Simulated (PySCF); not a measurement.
C6H7NO2

```xyz
16

N     2.5119   -0.3516    0.2369
C     1.2772   -0.8982    0.1805
O     1.0196   -1.9847    0.6344
C     0.2409    0.0085   -0.5030
C    -0.0941    1.1639    0.3941
C    -1.3928    1.2410    0.6727
C    -2.1345    0.1618   -0.0026
O    -3.3261   -0.0167    0.0042
C    -1.1023   -0.6868   -0.7237
H     3.2499   -0.8662    0.6884
H     2.7238    0.5481   -0.1547
H     0.6810    0.3668   -1.4391
H     0.6714    1.8286    0.7606
H    -1.8795    1.9763    1.2876
H    -1.0882   -1.6823   -0.2736
H    -1.3656   -0.7994   -1.7742
```

Geometry: GFN2-xTB.

Level of theory: PBE0/def2-SVPD, SCF density, gas phase in PySCF.

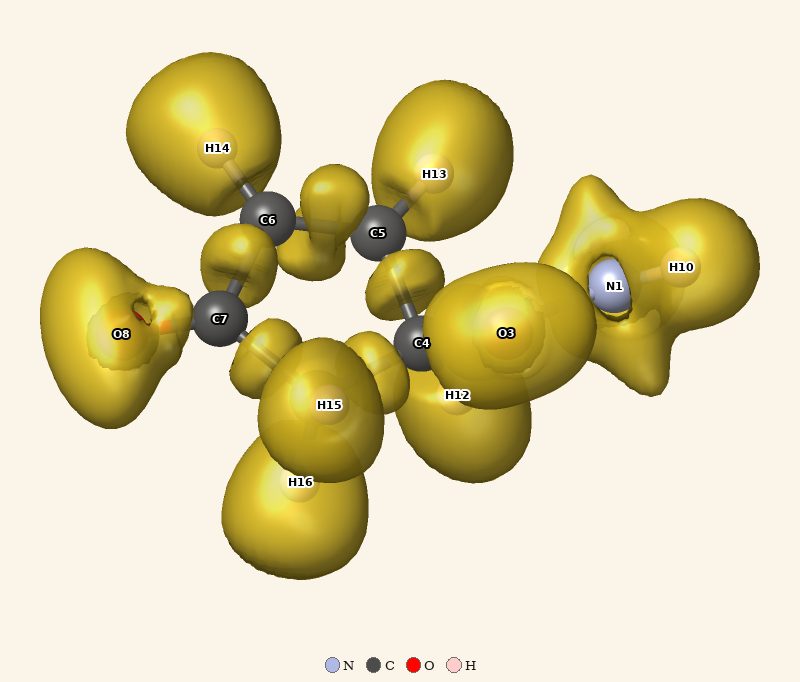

Figure 1. Isosurface of the ELF at 0.75 (yellow), seen at an oblique angle. Core shells and regions of very low density are left out.

**Identify the bonds, lone pairs and shells in this picture.**

The ELF exceeds this value in six regions between bonded C–C atoms (shared pairs), five regions around hydrogen nuclei, two regions on O in which the atom's valence shell and bonds are merged and one joined region spread over several atoms (H, N), in which their bonds and any lone pairs are merged. Profiles from the grid: C–O (1.20 Å): the ELF peaks at about 0.90 between the atoms (a short, multiple covalent bond). C–C (1.33 Å): the ELF peaks at about 0.95 between the atoms; a multiple bond.

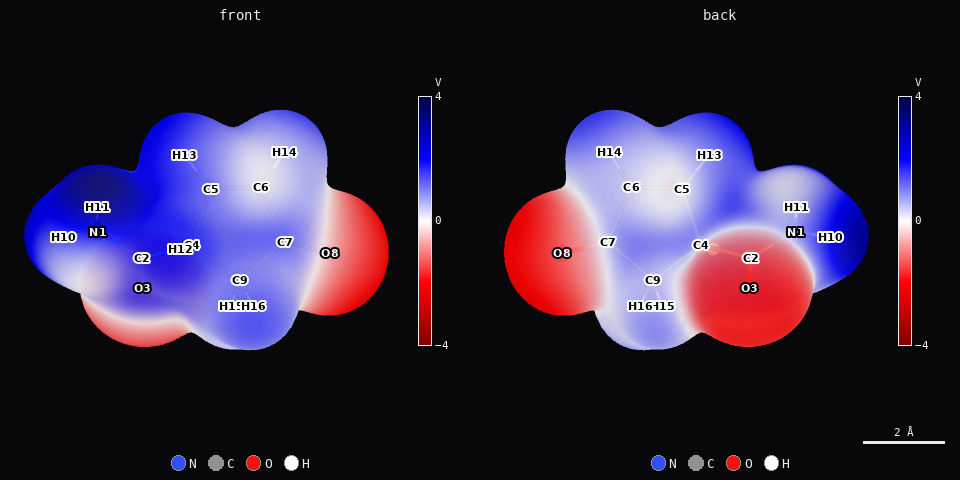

Figure 2. The electrostatic potential painted on the density surface at 0.004 e/bohr³, seen from the front and from behind; the colour scale runs from red (negative) to blue (positive).

**Where is the surface potential most negative and most positive?**

The most negative region (about −2.1 V) lies over O8, the most positive (about +3.4 V) over H11. O8 is a likely acceptor of a hydrogen bond.

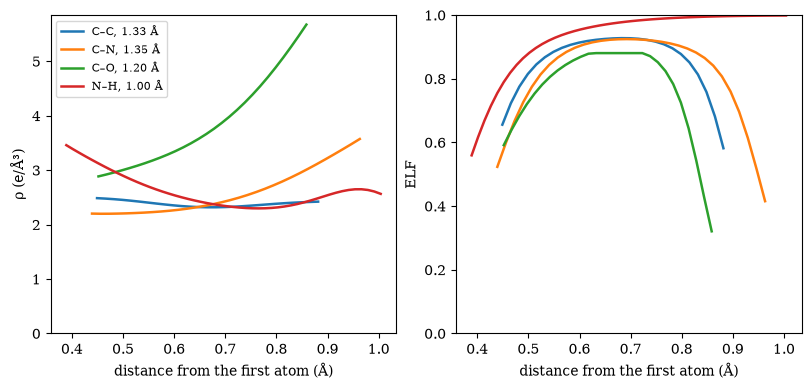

Figure 3. Electron density and electron localisation function along straight lines between neighbouring atoms. The curves leave out the atomic cores.

**What kind of bonding do the profiles show?**

C–C (1.33 Å): the density is about 2.3 e/Å³ at the midpoint; the ELF peaks at about 0.95 between the atoms (a multiple bond).
C–N (1.35 Å): ρ is about 2.4 e/Å³ halfway; the ELF peaks at about 0.90 between the atoms, as expected for localised, covalent bonding.
C–O (1.20 Å): ρ is about 3.4 e/Å³ halfway; the ELF peaks at about 0.90 between the atoms; a short, multiple covalent bond.
N–H (1.00 Å): the density is about 2.9 e/Å³ at the midpoint; the ELF climbs to about 1 towards the hydrogen, as it does in any bond to H; a covalent bond by its length.

The TDDFT PBE0/def2-SVPD run behind this (16 atoms in its input) took 24 s on one thread of AMD EPYC 9R45, with a peak memory of 0.95 GiB. The host was shared with other jobs, which can slow a run.
